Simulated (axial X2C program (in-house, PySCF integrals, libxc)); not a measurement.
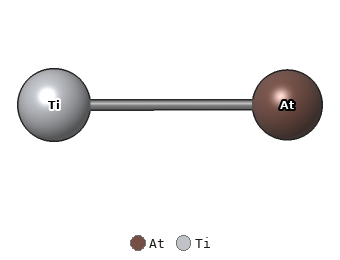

Fig. 1: The molecule at the reference distance of 2.616 Å.

**Relativistic diatomic calculation for AtTi⁺**

AtTi⁺, single determinant with M_S = 1 and |Λ| = 3 (not the lowest found). Computed at this level: PBE0, spin-free X2C-1e, At dyall-v2z, Ti dyall-v2z (cores contracted) (axial X2C program (in-house, PySCF integrals, libxc)).

### Input
```
{"zs": [85, 22], "q": 1, "bas": ["dyall-v2z", "dyall-v2z"], "levels": ["PBE0", "HF", "PBEsol", "TPSS"], "cc": false, "r0": 2.83, "npts": 10, "nst": 2, "ntry": 6}
```

The line is the task of a batch: nuclear charges, charge, bases, the levels to run, a first guess of the distance and further settings. This report covers PBE0 without spin-orbit coupling. The log is that of the reference distance 2.616 Å, started from orbitals converged before.

Hardware: 1 thread of Arm Neoverse N1, 98 GiB of memory available, shared host.

The run was one of a batch that the task file lists, launched with:
```bash
python <driver script> task.json out
```

### Log
```
spin-free X2C-1e  PBE0
basis functions 196  fitting functions 1211  grid points 5804
iter        total energy     max residual
   1     -23727.026650470     1.03e-05
   2     -23727.026650467     2.55e-05
   3     -23727.026650473     2.23e-06
   4     -23727.026650473     1.52e-06
converged
one-electron -33128.19566940  Coulomb 9485.98259642  exact exchange -114.01358820  xc functional -349.07268977  nuclear repulsion 378.27270047
```

### The points of the curve

| R (Å) | E (hartree) | dipole (D; origin at the first atom, positive when the second is positive) | highest filled (eV) | lowest empty (eV) |
| --- | --- | --- | --- | --- |
| 2.276 | −23726.987666 | 11.37 | −10.75 | −8.35 |
| 2.381 | −23727.009947 | 12.10 | −10.90 | −8.37 |
| 2.459 | −23727.019635 | 12.64 | −11.01 | −8.40 |
| 2.538 | −23727.024852 | 13.18 | −11.09 | −8.44 |
| 2.616 | −23727.026650 | 13.71 | −11.14 | −8.48 |
| 2.708 | −23727.025516 | 14.31 | −11.16 | −8.53 |
| 2.799 | −23727.021882 | 14.89 | −11.15 | −8.66 |
| 2.917 | −23727.014766 | 15.58 | −11.10 | −8.83 |
| 3.061 | −23727.004008 | 16.30 | −11.02 | −8.99 |

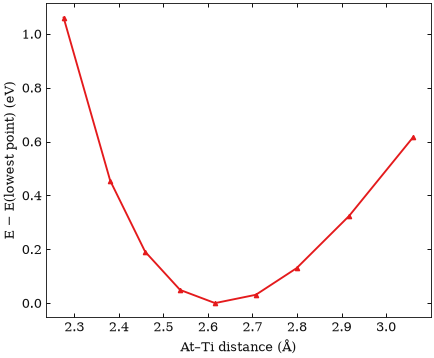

Fig. 2: Energy at 9 bond lengths, for one set of occupations held fixed; the line joins the points. A polynomial of degree 6 through 9 points gives rₑ = 2.628 Å, ωₑ = 275.5 cm⁻¹, ωₑxₑ = 0.60 cm⁻¹ and Bₑ = 0.06254 cm⁻¹. The minimum lies 2.76 eV below At + Ti⁺, each computed as one determinant at the same level.

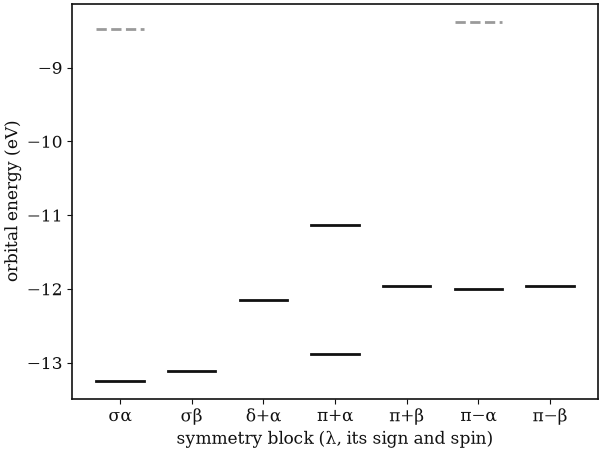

Fig. 3: Orbital energies near the frontier at 2.62 Å, filled (solid) and empty (dashed); a label such as π−α means λ = −1 and α spin. The highest filled orbital (π+α; 60 % At p, 32 % Ti d) lies at −11.14 eV, the lowest empty one (σα; 54 % Ti s, 42 % Ti d) at −8.48 eV.

### Key numbers

```
                    quantity                 value
                     outcome             converged
              bond length rₑ               2.628 Å
                          ωₑ            275.5 cm⁻¹
       energy at the minimum  −23727.02668 hartree
   depth below the fragments               2.76 eV
largest ⟨S²⟩ along the curve                  2.17
                   wall time                  11 s
```

### Notes

Limits: 9 of the 10 points asked for were kept.
